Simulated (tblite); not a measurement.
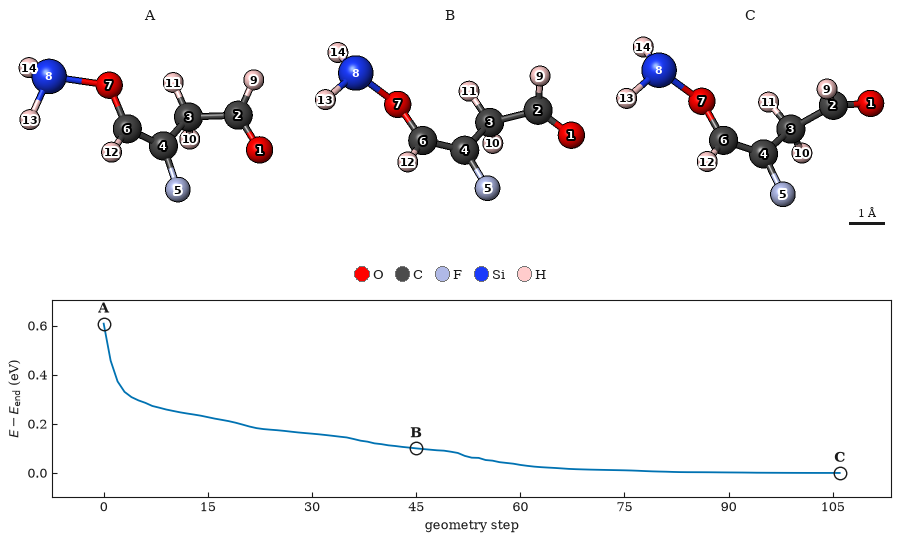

Frames of a relaxation of C₄H₆FO₂Si (multiplicity 2), marked on the history of the run. The picture is a ball-and-stick view, seen at a tilt.

Theory: tblite, GFN2-xTB geometry optimisation, gas phase. 

Q: What happens along the run?

A: O1 moves most after the best rigid fit: 1.59 Å. Largest moves by element: O 1.59 Å, H 1.25 Å, C 0.38 Å, Si 0.34 Å, F 0.26 Å. Some distances before and after: O7–Si8 1.757 → 1.639 Å, Si8–H14 1.494 → 1.447 Å, C3–H10 1.140 → 1.092 Å, C6–O7 1.362 → 1.335 Å. Bond angles that change, for instance: C6–O7–Si8 119.5° → 134.6°, H13–Si8–H14 107.5° → 119.7°, C4–C3–H11 114.9° → 107.9°. Among other motions, groups turn about C2–C3 by about 85°, C6–O7 by about 45°, O7–Si8 by about 40°. After 106 geometry steps the energy has fallen by 0.608 eV. From step 0 to 45: O7 moves most (0.78 Å), energy −0.508 eV. From step 45 to 106: O1 moves most (0.98 Å), energy −0.100 eV.

```json
{"step": "0", "E − E(0), eV": "0.0000"}
{"step": "1", "E − E(0), eV": "-0.1508"}
{"step": "2", "E − E(0), eV": "-0.2354"}
{"step": "3", "E − E(0), eV": "-0.2780"}
{"step": "4", "E − E(0), eV": "-0.2993"}
{"step": "5", "E − E(0), eV": "-0.3126"}
{"step": "6", "E − E(0), eV": "-0.3228"}
{"step": "7", "E − E(0), eV": "-0.3354"}
{"step": "8", "E − E(0), eV": "-0.3425"}
{"step": "9", "E − E(0), eV": "-0.3499"}
{"step": "10", "E − E(0), eV": "-0.3557"}
{"step": "15", "E − E(0), eV": "-0.3811"}
{"step": "20", "E − E(0), eV": "-0.4113"}
{"step": "25", "E − E(0), eV": "-0.4343"}
{"step": "30", "E − E(0), eV": "-0.4483"}
{"step": "35", "E − E(0), eV": "-0.4637"}
{"step": "40", "E − E(0), eV": "-0.4910"}
{"step": "45", "E − E(0), eV": "-0.5082"}
{"step": "50", "E − E(0), eV": "-0.5218"}
{"step": "55", "E − E(0), eV": "-0.5557"}
{"step": "61", "E − E(0), eV": "-0.5794"}
{"step": "66", "E − E(0), eV": "-0.5899"}
{"step": "71", "E − E(0), eV": "-0.5953"}
{"step": "76", "E − E(0), eV": "-0.5984"}
{"step": "81", "E − E(0), eV": "-0.6033"}
{"step": "86", "E − E(0), eV": "-0.6054"}
{"step": "91", "E − E(0), eV": "-0.6065"}
{"step": "96", "E − E(0), eV": "-0.6077"}
{"step": "101", "E − E(0), eV": "-0.6082"}
{"step": "106", "E − E(0), eV": "-0.6083"}
```

The GFN2-xTB geometry optimisation behind this (14 atoms in its input) took 0.55 s of wall time on one thread of Arm Neoverse V2, with a peak memory of 0.18 GiB. The host was shared with other jobs.
